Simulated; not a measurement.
# Mg on the Si site in SiC: how the atoms around it move

Mg on the Si site in SiC, a crystal with space group F4̄3m: neutral, in a supercell of 54 atoms. The atoms were relaxed with r²SCAN.

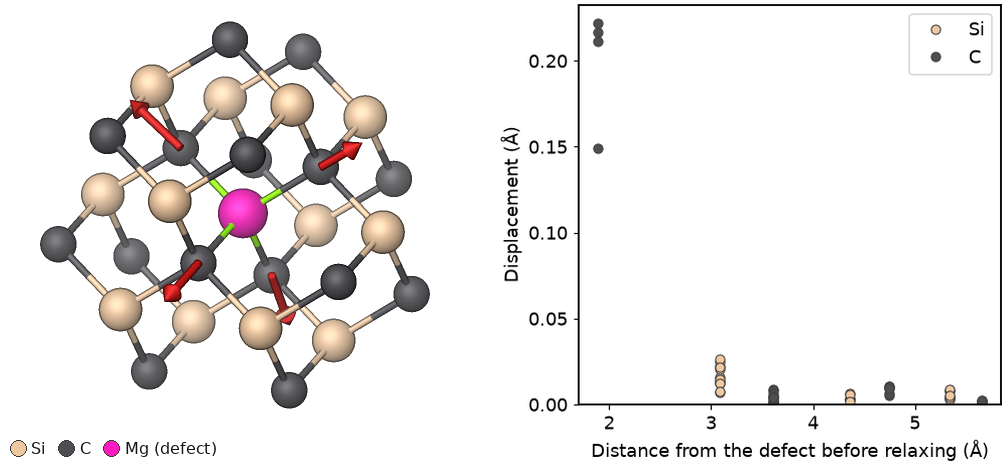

Left: the surroundings of the defect before relaxing, with arrows 7 times as long as the displacements. Right: how far each other atom moves.

The nearest neighbours of the Mg atom are four C. Their distance from it grows from 1.89 to 2.09 Å on average. They don't all do so alike: afterwards they lie between 2.04 and 2.10 Å away. The largest displacement of another atom is 0.22 Å; beyond 4.6 Å, half the shortest distance between a defect and its periodic image, no atom moves by more than 0.02 Å.

The run (relaxation of atoms, r2SCAN, MgSi26C27, 54 atoms, k-mesh 2×2×2, cutoff 500 eV) took 6.1 min on 4 threads of Arm Neoverse V1, shared host.
